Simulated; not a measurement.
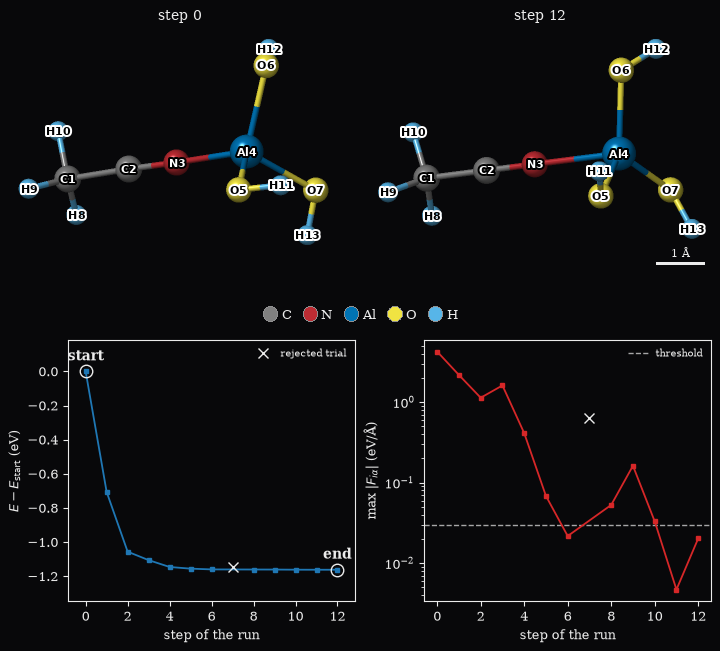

First and last geometry of a relaxation of C2H6AlNO3 (coarse preliminary run), with the history of the run. A ball-and-stick model, seen at a tilt.

The start comes from a force field.

Theory: RKS PBE-D4/def2-SVP.

Input
```yaml
crystal:
  periodic: [false, false, false]
  atoms:
    - {symbol: C, position_ang: [1.200200, -0.892400, 2.582300]}
    - {symbol: C, position_ang: [0.603500, -0.410300, 1.285400]}
    - {symbol: N, position_ang: [0.143700, -0.057800, 0.256700]}
    - {symbol: Al, position_ang: [-0.445300, 0.513100, -1.371900]}
    - {symbol: O, position_ang: [0.598000, -0.043200, -2.739500]}
    - {symbol: O, position_ang: [-0.656300, 2.347800, -1.380700]}
    - {symbol: O, position_ang: [-2.154100, -0.234900, -1.608400]}
    - {symbol: H, position_ang: [0.626600, -1.717000, 2.920100]}
    - {symbol: H, position_ang: [2.225300, -1.097500, 2.488700]}
    - {symbol: H, position_ang: [1.060900, -0.026200, 3.335500]}
    - {symbol: H, position_ang: [0.111000, 0.221400, -3.530800]}
    - {symbol: H, position_ang: [-1.224300, 2.549900, -0.593400]}
    - {symbol: H, position_ang: [-2.068900, -1.187600, -1.629200]}
basis:
  gaussian: {orbitals: def2-SVP}
hamiltonian: {xc: pbe, dispersion: d4}
relax: {f_tol: 0.03, max_steps: 200}
```

Run as
```bash
dft run in.yaml --threads 4 --pin off --events-out ev --progress --plain --max-ram 11315MiB
```

What do the curves and the structures tell?

It converged. The largest move after the best rigid fit is that of H11, 0.92 Å. Largest moves by element: H 0.92 Å, O 0.35 Å, Al 0.28 Å, C 0.08 Å, N 0.06 Å. Some distances before and after: N3–Al4 1.824 → 2.035 Å, Al4–O7 1.880 → 1.740 Å, Al4–O6 1.847 → 1.740 Å, Al4–O5 1.808 → 1.740 Å. Among the angles between lasting bonds that change: N3–Al4–O5 113.1° → 99.5°, Al4–O5–H11 104.1° → 116.6°, Al4–O6–H12 105.3° → 116.7°. Among other motions, groups turn about Al4–O7 by about 55°. After 11 accepted moves (12 points after the start) the energy has fallen by 1.162 eV. The largest force component goes from 4.2 to 0.02 eV/Å. The line search rejected the trial step at point 7 of the run, counted from 0. The forces were under the threshold at step 6 (counted from 0), but the run went on from there.

```csv
step,"E − E(0), eV","largest force component, eV/Å",note
0,0.0000,4.2434,
1,-0.7060,2.1753,
2,-1.0558,1.1353,
3,-1.1053,1.6140,
4,-1.1454,0.4128,
5,-1.1553,0.0684,
6,-1.1597,0.0217,
7,-1.1432,0.6372,rejected
8,-1.1603,0.0529,
9,-1.1606,0.1623,
10,-1.1613,0.0331,
11,-1.1616,0.0047,
12,-1.1617,0.0203,
```

Timing: a run of the calculation behind this (13 atoms in its input) took 11 s (wall time) on 4 threads of Intel Xeon 6975P-C. The host was shared, and the program was a development build.
